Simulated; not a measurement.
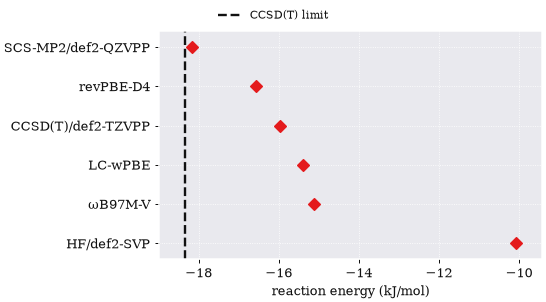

Electronic reaction energy of CH₃Cl₂GaO (C[O][Ga]([Cl])[Cl]) + SnNH₃ClF ([NH2][SnH]([F])[Cl]) → CH₅ClFNSn (C[NH][SnH]([F])[Cl]) + GaHOCl₂ ([OH][Ga]([Cl])[Cl]) (SMILES in brackets) at several levels (functionals in def2-TZVPP unless a basis is named), isolated molecules at PBE0-D4 triple-zeta geometries, minima by their frequencies, no zero-point or thermal terms. The line is frozen-core CCSD(T) at the basis limit (MP2 extrapolated from triple and quadruple zeta, plus CCSD(T) less MP2 in a smaller set). No dispersion term is added to LC-wPBE. The distance of SCS-MP2/def2-QZVPP, CCSD(T)/def2-TZVPP and HF/def2-SVP to the limit includes basis error. Core potentials past Kr.

> What do zero-point energy and temperature add?

Zero-point change 1.3 kJ/mol; at 298.15 K and 1 bar the CCSD(T) limit plus thermal terms gives an enthalpy of reaction of −18.1 and a free energy of −15.1 kJ/mol (harmonic PBE0-D4 modes, ideal gas).

> Give the values.

```tsv
level	kJ/mol	less CCSD(T) limit
SCS-MP2/def2-QZVPP	−18.2	0.2
revPBE-D4	−16.6	1.8
CCSD(T)/def2-TZVPP	−16.0	2.4
LC-wPBE	−15.4	2.9
ωB97M-V	−15.1	3.2
HF/def2-SVP	−10.1	8.3
CCSD(T) limit	−18.3	0.0
```

Note: no scalar relativity up to krypton; outer-core shells are correlated without core-valence functions, which makes the correlated values less sure; spin-orbit coupling is left out, and with Sn it can shift these values; one conformer of each flexible molecule.
